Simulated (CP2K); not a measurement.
# C2H9FSi2 (SMILES FCC[SiH2][SiH3]): a first try and a second

Wanted: a single-point energy of C2H9FSi2, PM6.

Program for the calculation: CP2K 2026.2.

2 further runs of the same task are left out: 1 that didn't finish, 1 set aside as unsound or not needed.

## 1. Starting point

C2H9FSi2: 14 atoms, total charge 0, spin state singlet. SMILES: `FCC[SiH2][SiH3]`. The coordinates come from a GFN2-xTB relaxation. This is one conformer, not always the lowest.

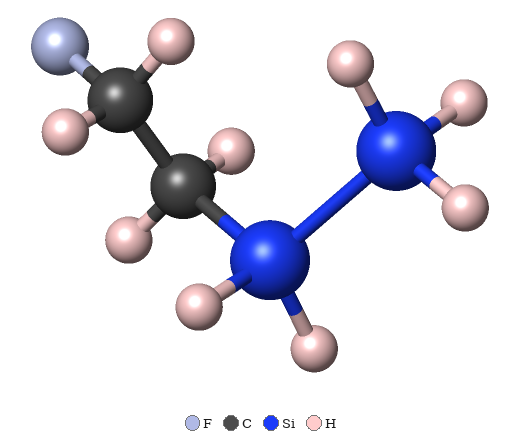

The structure, seen from a chosen angle (fluorine light blue, carbon dark grey, silicon blue, hydrogen pink).

## 2. First attempt

The input, calc.inp:

```
&FORCE_EVAL
  METHOD QS
  &DFT
    CHARGE 0
    MULTIPLICITY 1
    &QS
      METHOD PM6
      EPS_DEFAULT 1.0E-10
      &SE
        &COULOMB
          CUTOFF [angstrom] 50
          RC_RANGE [angstrom] 0
        &END COULOMB
        &EXCHANGE
          CUTOFF [angstrom] 50
          RC_RANGE [angstrom] 0
        &END EXCHANGE
      &END SE
    &END QS
    ! cluster boundary conditions
    &POISSON
      PERIODIC NONE
      POISSON_SOLVER ANALYTIC
    &END POISSON
    &SCF
      SCF_GUESS ATOMIC
      EPS_SCF 1.0E-07
      MAX_SCF 5
      &OT ON
        MINIMIZER DIIS
        PRECONDITIONER FULL_SINGLE_INVERSE
      &END OT
    &END SCF
    &PRINT
      &MOMENTS
        PERIODIC F
        REFERENCE COM
        MAX_MOMENT 1
      &END MOMENTS
      &MO_CUBES
        NLUMO 5
        NHOMO -1
        WRITE_CUBE F
      &END MO_CUBES
      &HIRSHFELD OFF
      &END HIRSHFELD
    &END PRINT
  &END DFT
  ! atoms, cell and kinds
  &SUBSYS
    &CELL
      ABC [angstrom] 15.2 14.5 14.4
      PERIODIC NONE
    &END CELL
    &COORD
      F     -1.748380     2.294550     1.125590
      C     -0.845220     1.255580     1.038230
      C     -1.326170     0.200220     0.069750
      Si    -0.079610    -1.233490    -0.106800
      Si     1.919840    -0.504380    -1.016410
      H      0.101760     1.704380     0.718570
      H     -0.740250     0.857540     2.052740
      H     -2.292000    -0.172780     0.413160
      H     -1.499640     0.669790    -0.899850
      H     -0.761790    -2.246100    -0.924620
      H      0.066120    -1.829760     1.230640
      H      1.746580     0.118540    -2.331420
      H      2.592160     0.492810    -0.176220
      H      2.866600    -1.606890    -1.193360
    &END COORD
    &TOPOLOGY
      &CENTER_COORDINATES
      &END CENTER_COORDINATES
    &END TOPOLOGY
  &END SUBSYS
&END FORCE_EVAL

&GLOBAL
  PROJECT calc
  RUN_TYPE ENERGY
  PRINT_LEVEL MEDIUM
&END GLOBAL
```

Run with:

```sh
$ OMP_NUM_THREADS=1 cp2k.psmp -i calc.inp > calc.out 2>&1
```

What it wrote:

```text
CP2K| version string:                                       CP2K version 2026.2
 CP2K| Input file name                                                  calc.inp

[... 175 lines left out ...]
  Step     Update method      Time    Convergence         Total energy    Change
[... 14 lines left out ...]
  Total energy [eV]:                                         -903.23332967401473
[... 2 lines left out ...]
  Heat of formation [kcal/mol]:                              1816.74189699920839
[... 5 lines left out ...]
 *  \___/     SCF run NOT converged. To continue the calculation regardless,   *
 *    |             please set the keyword IGNORE_CONVERGENCE_FAILURE.         *
[... 5 lines left out ...]
 ===== Routine Calling Stack =====

            3 scf_env_do_scf
            2 qs_energies
            1 CP2K

Program received signal SIGABRT: Process abort signal.

Backtrace for this error:
#0  0x58a7dff2f957 in ???
#1  0x58a8007e4cac in __pthread_kill_implementation
#2  0x58a80078bfb7 in raise
#3  0x58a800775d37 in abort
#4  0x58a7e0602d83 in ???
#5  0x58a7e0604297 in ???
#6  0x58a7e14d99ab in ???
#7  0x58a7e14e3c7b in ???
#8  0x58a7e135555b in ???
#9  0x58a7dffda0cf in ???
#10  0x58a7e08b745f in ???
#11  0x58a7e08b9d0b in ???
#12  0x58a7dffd0db3 in ???
#13  0x58a7dffcef13 in ???
#14  0x58a800776573 in __libc_start_call_main
#15  0x58a800776657 in __libc_start_main_impl
#16  0x58a7dffcf06f in ???
#17  0xffffffffffffffff in ???
```

Run time: 0.26 s. Hardware: 1 thread of Arm Neoverse V1, shared host.

## 3. Reading the log

The iterations ended before the threshold was met.

The log says `\___/     SCF run NOT converged. To continue the calculation regardless,`. The fault: few scf steps. Among its listed settings the sound run differs in this, and the input shows the rest: iteration cap 40 in place of 5; outer scf 5 in place of 0.

## 4. Try two

The input, gas.inp:

```
&GLOBAL
  PROJECT gas
  RUN_TYPE ENERGY
  PRINT_LEVEL MEDIUM
&END GLOBAL

&FORCE_EVAL
  METHOD QUICKSTEP
  &DFT
    ! Quickstep
    &QS
      METHOD PM6
      EPS_DEFAULT 1.0E-10
      &SE
        &COULOMB
          CUTOFF [angstrom] 50
          RC_RANGE [angstrom] 0
        &END COULOMB
        &EXCHANGE
          CUTOFF [angstrom] 50
          RC_RANGE [angstrom] 0
        &END EXCHANGE
      &END SE
    &END QS
    &POISSON
      PERIODIC NONE
      POISSON_SOLVER ANALYTIC
    &END POISSON
    &SCF
      SCF_GUESS ATOMIC
      EPS_SCF 1.0E-07
      MAX_SCF 40
      &OT
        MINIMIZER DIIS
        PRECONDITIONER FULL_SINGLE_INVERSE
      &END OT
      &OUTER_SCF
        EPS_SCF 1.0E-07
        MAX_SCF 5
      &END OUTER_SCF
    &END SCF
    ! extra output
    &PRINT
      &MOMENTS
        PERIODIC F
        REFERENCE COM
        MAX_MOMENT 1
      &END MOMENTS
      &MO_CUBES
        NLUMO 5
        NHOMO -1
        WRITE_CUBE F
      &END MO_CUBES
      &HIRSHFELD OFF
      &END HIRSHFELD
    &END PRINT
  &END DFT
  ! atoms, cell and kinds
  &SUBSYS
    ! box in angstrom
    &CELL
      ABC 15.2 14.5 14.4
      PERIODIC NONE
    &END CELL
    &COORD
      F     -1.748380     2.294550     1.125590
      C     -0.845220     1.255580     1.038230
      C     -1.326170     0.200220     0.069750
      Si    -0.079610    -1.233490    -0.106800
      Si     1.919840    -0.504380    -1.016410
      H      0.101760     1.704380     0.718570
      H     -0.740250     0.857540     2.052740
      H     -2.292000    -0.172780     0.413160
      H     -1.499640     0.669790    -0.899850
      H     -0.761790    -2.246100    -0.924620
      H      0.066120    -1.829760     1.230640
      H      1.746580     0.118540    -2.331420
      H      2.592160     0.492810    -0.176220
      H      2.866600    -1.606890    -1.193360
    &END COORD
    &TOPOLOGY
      &CENTER_COORDINATES
      &END CENTER_COORDINATES
    &END TOPOLOGY
  &END SUBSYS
&END FORCE_EVAL
```

Run with:

```sh
$ OMP_NUM_THREADS=1 cp2k.psmp -i gas.inp -o gas.out
```

What it wrote:

```text
CP2K| version string:                                       CP2K version 2026.2
[...]
 GLOBAL| Method name                                                        CP2K
[...]
 GLOBAL| Run type                                                         ENERGY
[...]
                             - Atoms:                                         14
[...]
                             - Spherical basis functions:                     39
[...]
 Number of electrons:                                                         32
[...]
     1 OT DIIS     0.80E-01    0.0     0.27276875       -29.1472485427 -2.91E+01
[...]
    24 OT DIIS     0.80E-01    0.0     0.00000009       -36.1629766613 -1.89E-12
  *** SCF run converged in    24 steps ***
  Core-core repulsion energy [eV]:                           2171.69627468247199
  Core Hamiltonian energy [eV]:                             -1566.76450989173736
  Two-electron integral energy [eV]:                        -3177.95280823530038
  Electronic energy [eV]:                                   -3155.74091400938778
  Total energy [eV]:                                         -984.04463932691544
  Atomic reference energy [eV]:                               982.01470842972833
  Heat of formation [kcal/mol]:                               -46.81132225888486
[...]
 SE_DIPOLE| Moment [Debye]         -0.99596605       1.37252922       0.32508660
 SE_DIPOLE| Derivative [a.u.]       0.00000000       0.00000000       0.00000000
 *** WARNING in qs_scf_post_se.F:140 :: Printing of MO cube files not ***
 *** implemented for Semi-Empirical method.                           ***
 ENERGY| Total FORCE_EVAL ( QS ) energy [hartree]            -36.162976661321849
[...]
```

Wall time 0.82 s (1 thread of Arm Neoverse V1, shared host).

## 5. Results

Level: PM6.

```
         quantity           value
     total energy    -36.16298 Eh
    dipole moment          1.73 D
heat of formation  -46.8 kcal/mol
```
